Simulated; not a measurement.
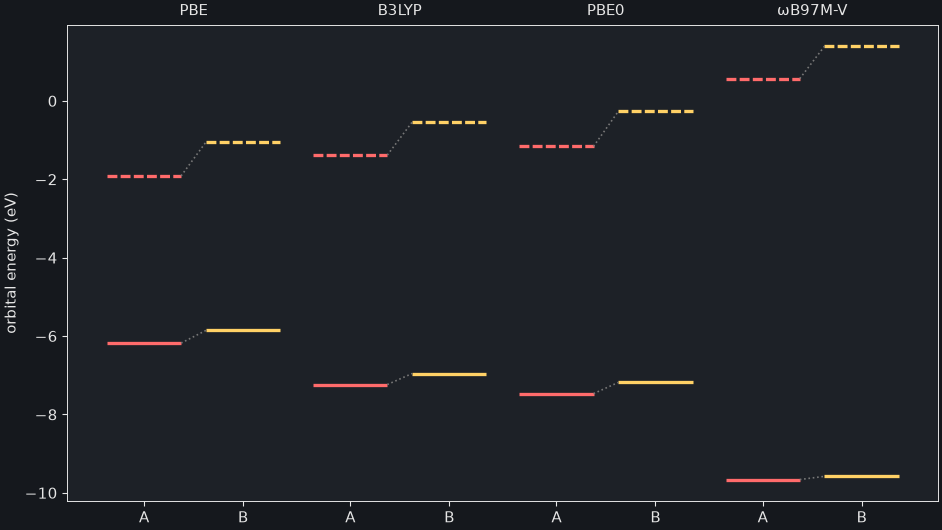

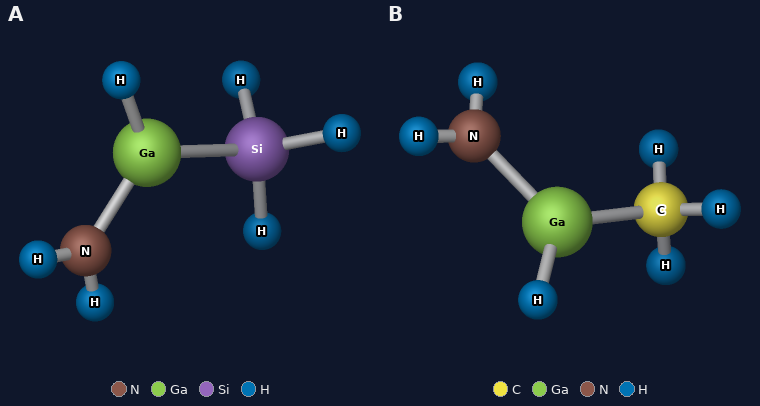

One change: A, GaSiNH₆ (SMILES [NH2][GaH][SiH3]), becomes B, CH₆GaN (SMILES [CH3][GaH][NH2]). SiH₃ on Ga is replaced by CH₃. HOMO (solid) and LUMO (dashed) computed in def2-TZVPP at PBE0-D4/def2-TZVP geometries, both minima by their frequencies, gas phase. Empty levels above zero depend strongly on the basis.

What does the change do to HOMO and LUMO?

PBE: the HOMO rises by 0.32 eV, the LUMO rises by 0.86 eV, and the separation goes from 4.26 to 4.80 eV. B3LYP: the HOMO rises by 0.28 eV, the LUMO rises by 0.84 eV, and the separation goes from 5.86 to 6.41 eV. PBE0: the HOMO rises by 0.29 eV, the LUMO rises by 0.89 eV, and the separation goes from 6.31 to 6.92 eV. ωB97M-V: the HOMO rises by 0.08 eV, the LUMO rises by 0.83 eV, and the separation goes from 10.23 to 10.97 eV.

Do the functionals agree on the effect?

They agree on the direction for both levels; the HOMO shift lies between 0.08 and 0.32 eV and the LUMO shift between 0.83 and 0.89 eV, while the separations themselves differ by up to 6.2 eV between functionals.
